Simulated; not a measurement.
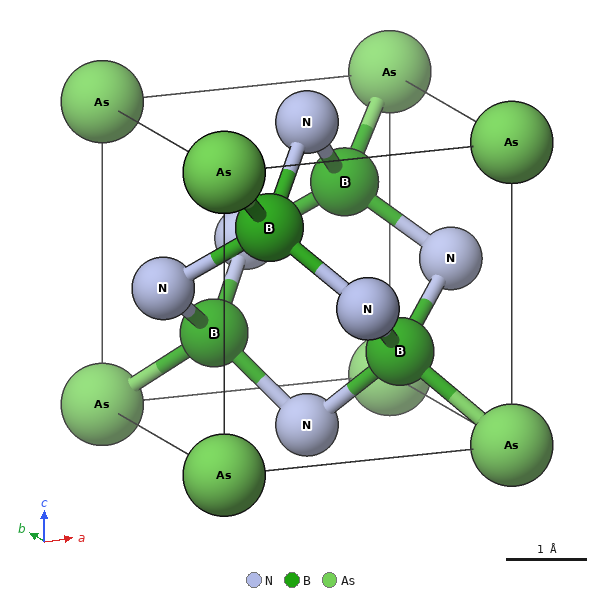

Ball-and-stick drawing of the structure, looking slightly off an axis. The box is the conventional unit cell; atoms on or close to its faces, edges and corners are drawn wherever they repeat.

B4AsN3, space group P-43m (No. 215), a = 3.95 Å, b = 3.95 Å, c = 3.95 Å, α = 90.00°, β = 90.00°, γ = 90.00°.

Computational set-up: difference of finished runs, DFT, PBE0, plane waves, PAW, a kinetic-energy cutoff of 420 eV.

### Metal or not?

A semiconductor at this level, with a gap of 2.50 eV.

The model was built from a structure type filled with these elements by a generator (whether the compound takes this form wasn't checked). Earlier steps of the study, as a rule a relaxation of our own, may have changed the cell and positions, so they can lie some per cent off the listed ones. It was the input of a calculation with the program.
